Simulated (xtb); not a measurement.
# C3H7FGe (SMILES F[C@@H]1C[C@@H]1[GeH3]): GFN1-xTB

What is the electronic atomisation energy of C3H7FGe at GFN1-xTB? 

The results are computed with xtb 6.7.1.

## (1) Starting point

C3H7FGe: 12 atoms, total charge 0, spin state singlet. SMILES: `F[C@@H]1C[C@@H]1[GeH3]`. The shape comes from GFN2-xTB, which is rough for such elements, and wasn't checked as a minimum.

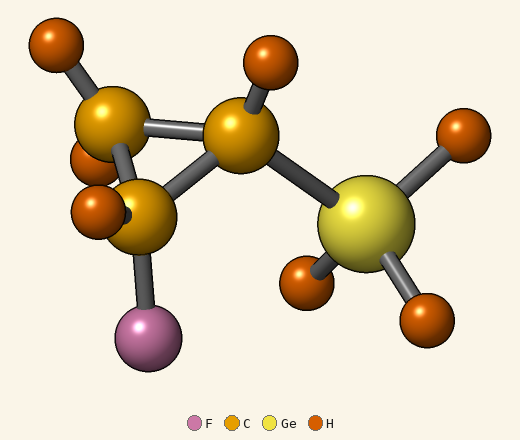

The structure, seen from a chosen angle (fluorine pink, carbon amber, germanium yellow, hydrogen orange).

## (2) Energy and gradient at GFN1-xTB

Contents of start.xyz:

```xyz
12

F      1.183740     1.414020    -0.418470
C      0.599260     0.939960     0.731570
C      0.833220    -0.490050     1.052720
C     -0.497540    -0.040730     0.504330
Ge    -0.866510    -0.362540    -1.391370
H      0.575780     1.713880     1.487180
H      1.491790    -1.037700     0.394100
H      0.907890    -0.770580     2.092830
H     -1.329420    -0.015100     1.195710
H     -1.315130     0.896290    -2.051430
H      0.366820    -0.864080    -2.058870
H     -1.949900    -1.383350    -1.538300
```

The run is started by

```sh
$ xtb start.xyz --grad --json --gfn 1 --parallel 1 > run.log 2> xtb.err
```

What it wrote:

```text
* xtb version 6.7.1
[...]
          :  # basis functions                  40          :
[...]
          :  # electrons                        30          :
[...]
          :  Hamiltonian                  GFN1-xTB          :
[...]
          :  net charge                          0          :
          :  unpaired electrons                  0          :
[...]
   *** convergence criteria satisfied after 11 iterations ***
[...]
         ::                     SUMMARY                     ::
         :::::::::::::::::::::::::::::::::::::::::::::::::::::
         :: total energy             -16.889534288036 Eh    ::
         :: gradient norm              0.015240224976 Eh/a0 ::
         :: HOMO-LUMO gap              5.768448170804 eV    ::
         ::.................................................::
         :: SCC energy               -17.043132234634 Eh    ::
         :: -> electrostatic           0.037908231883 Eh    ::
         :: repulsion energy           0.157396375650 Eh    ::
         :: dispersion energy         -0.003798429051 Eh    ::
         :: halogen bond corr.         0.000000000000 Eh    ::
         :: add. restraining           0.000000000000 Eh    ::
         :: total charge               0.000000000000 e     ::
         :::::::::::::::::::::::::::::::::::::::::::::::::::::
[...]
        15        2.0000           -0.4530721             -12.3287 (HOMO)
        16                         -0.2410856              -6.5603 (LUMO)
[...]
          | TOTAL ENERGY              -16.889534288036 Eh   |
          | GRADIENT NORM               0.015240224976 Eh/α |
          | HOMO-LUMO GAP               5.768448170804 eV   |
           -------------------------------------------------
[...]
```

Standard error:

```text
normal termination of xtb
```

Wall time 0.052 s (1 thread of Intel Xeon Platinum 8259CL at 2.50GHz (Skylake/Cascade Lake), shared host).

## (3) The C atom: a single-point energy at GFN1-xTB

Contents of struc.xyz:

```xyz
1
C
C      0.00000     0.00000     0.00000
```

Run the same way, it converges to -1.73932 Eh (log not shown).

## (4) The F atom: the energy at GFN1-xTB

Contents of .CHRG:

```
0
```

Contents of .UHF:

```
1
```

Contents of struc.xyz:

```xyz
1
F
F      0.00000000     0.00000000     0.00000000
```

The run is started by

```sh
$ xtb struc.xyz --gfn1 > xtb.out 2> xtb.err
```

What it wrote:

```text
* xtb version 6.7.1
[...]
          :  # basis functions                   4          :
[...]
          :  # electrons                         7          :
[...]
          :  Hamiltonian                  GFN1-xTB          :
[...]
          :  net charge                          0          :
          :  unpaired electrons                  1          :
[...]
   *** convergence criteria satisfied after 3 iterations ***
[...]
         ::                     SUMMARY                     ::
         :::::::::::::::::::::::::::::::::::::::::::::::::::::
         :: total energy              -4.996944852086 Eh    ::
         :: gradient norm              0.000000000000 Eh/a0 ::
         :: HOMO-LUMO gap              0.000000000000 eV    ::
         ::.................................................::
         :: SCC energy                -4.996944852086 Eh    ::
         :: -> electrostatic           0.000000000000 Eh    ::
         :: repulsion energy           0.000000000000 Eh    ::
         :: dispersion energy          0.000000000000 Eh    ::
         :: halogen bond corr.         0.000000000000 Eh    ::
         :: add. restraining           0.000000000000 Eh    ::
         :: total charge               0.000000000000 e     ::
         :::::::::::::::::::::::::::::::::::::::::::::::::::::
[...]
         4        1.6667           -0.6348231             -17.2744 (HOMO)
      -------------------------------------------------------------
[...]
          | TOTAL ENERGY               -4.996944852086 Eh   |
          | GRADIENT NORM               0.000000000000 Eh/α |
          | HOMO-LUMO GAP              17.274415000000 eV   |
           -------------------------------------------------
[...]
```

Standard error:

```text
normal termination of xtb
```

It took 0.035 s on 1 thread of Intel Xeon Platinum 8259CL at 2.50GHz (Skylake/Cascade Lake), shared host.

## (5) The Ge atom: a single-point energy at GFN1-xTB

Contents of geom.xyz:

```xyz
1
start
Ge     0.00000     0.00000     0.00000
```

Run the same way, it converges to -1.51545 Eh (log not shown).

## (6) The H atom: the energy at GFN1-xTB

Contents of input.xyz:

```xyz
1

H      0.000000     0.000000     0.000000
```

The run is started by

```sh
$ xtb input.xyz -u 1 --gfn 1 --scc | tee input.out
```

What it wrote:

```text
* xtb version 6.7.1
[...]
          :  # basis functions                   2          :
[...]
          :  # electrons                         1          :
[...]
          :  Hamiltonian                  GFN1-xTB          :
[...]
          :  net charge                          0          :
          :  unpaired electrons                  1          :
[...]
   *** convergence criteria satisfied after 3 iterations ***
[...]
         ::                     SUMMARY                     ::
         :::::::::::::::::::::::::::::::::::::::::::::::::::::
         :: total energy              -0.401429474462 Eh    ::
         :: gradient norm              0.000000000000 Eh/a0 ::
         :: HOMO-LUMO gap              8.751550000000 eV    ::
         ::.................................................::
         :: SCC energy                -0.401429474462 Eh    ::
         :: -> electrostatic           0.000000000000 Eh    ::
         :: repulsion energy           0.000000000000 Eh    ::
         :: dispersion energy          0.000000000000 Eh    ::
         :: halogen bond corr.         0.000000000000 Eh    ::
         :: add. restraining           0.000000000000 Eh    ::
         :: total charge               0.000000000000 e     ::
         :::::::::::::::::::::::::::::::::::::::::::::::::::::
[...]
         1        1.0000           -0.4014295             -10.9235 (HOMO)
         2                         -0.0798159              -2.1719 (LUMO)
[...]
          | TOTAL ENERGY               -0.401429474462 Eh   |
          | GRADIENT NORM               0.000000000000 Eh/α |
          | HOMO-LUMO GAP               8.751550000000 eV   |
           -------------------------------------------------
[...]
```

Standard error:

```text
normal termination of xtb
```

Wall time 0.048 s (1 thread of Intel Xeon Platinum 8259CL at 2.50GHz (Skylake/Cascade Lake), shared host).

## (7) Results

Level: GFN1-xTB.

| quantity | value |
| --- | --- |
| molecule: total energy | -16.88953 Eh |
| molecule: dipole moment | 2.84 D |
| molecule: HOMO energy | -12.33 eV |
| molecule: LUMO energy | -6.56 eV |
| molecule: HOMO–LUMO gap | 5.77 eV |
| molecule: dispersion energy | -9.97 kJ/mol |
| molecule: largest force on an atom | 0.449 eV/Å |
| C atom: total energy | -1.73932 Eh |
| C atom: dipole moment | 0.00 D |
| C atom: HOMO energy (partly filled) | -10.05 eV |
| C atom: LUMO energy | -10.05 eV |
| F atom: total energy | -4.99694 Eh |
| F atom: dipole moment | 0.00 D |
| F atom: HOMO energy (partly filled) | -17.27 eV |
| Ge atom: total energy | -1.51545 Eh |
| Ge atom: dipole moment | 0.00 D |
| Ge atom: HOMO energy (partly filled) | -8.04 eV |
| Ge atom: LUMO energy | -8.04 eV |
| H atom: total energy | -0.40143 Eh |
| H atom: dipole moment | 0.00 D |
| H atom: HOMO energy (partly filled) | -10.92 eV |
| electronic atomisation energy | 63.924 eV |

What this shows: The method runs without spin polarisation, so open shells lack the exchange term that lowers high spin: such energies come out too high. The largest force (molecule) is 0.45 eV/Å: the shape isn't a stationary point for this species at this level. Taking the molecule apart into free atoms costs 63.92 eV (6168 kJ/mol), before zero-point energy and without spin-orbit coupling. Tight-binding and semi-empirical models aren't fitted to free atoms, so this value can be far from the true one.
